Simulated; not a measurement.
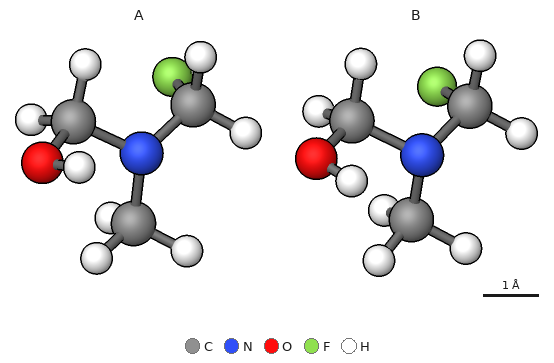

Two geometries of C$_{3}$H$_{8}$FNO, drawn at one scale. One is the start of a relaxation, the other its converged end. A ball-and-stick model, seen from a free direction.

Level of theory: RKS B3LYP/def2-SVP. Set-up: no spin polarisation; force threshold 0.015 eV/Å; at most 40 steps.

Which of the two is the end point?

Answer. Structure A is the relaxed one. The run was meant to prepare an end point of a later path (torsion) calculation, from a guessed geometry; whether the relaxed structure still is that end point isn't judged here. The largest move after the best rigid fit is that of an H atom, 0.37 Å. Largest moves by element: H 0.37 Å, F 0.30 Å, N 0.21 Å, C 0.17 Å, O 0.13 Å. Among the contacts that change: C–N 1.398 → 1.459 Å, C–H 1.168 → 1.107 Å, C–H 1.151 → 1.101 Å, C–N 1.452 → 1.407 Å. Among the angles between lasting bonds that change: O–C–H 113.7° → 105.5°, O–C–H 104.7° → 112.5°, C–N–C 109.9° → 116.2°. Among other motions, groups turn about C–O by about 25°. After 6 accepted moves (7 points after the start) the energy has fallen by 60.2 kJ/mol. The largest force component goes from 3.5 to 0.014 eV/Å. The line search rejected the trial step at point 3 of the run, counted from 0.

Time and hardware: the B3LYP/def2-SVP relaxation behind this (14 atoms in its input) took 33 s of wall time on 2 threads of Arm Neoverse V2, with a peak memory of 0.3 GiB. Command: `dft run input.yaml --threads 2 --pin off --max-ram 3072MiB --backend cpu --events-out ev --progress --plain --runs-dir out`. The host was shared, and the program was a development build.
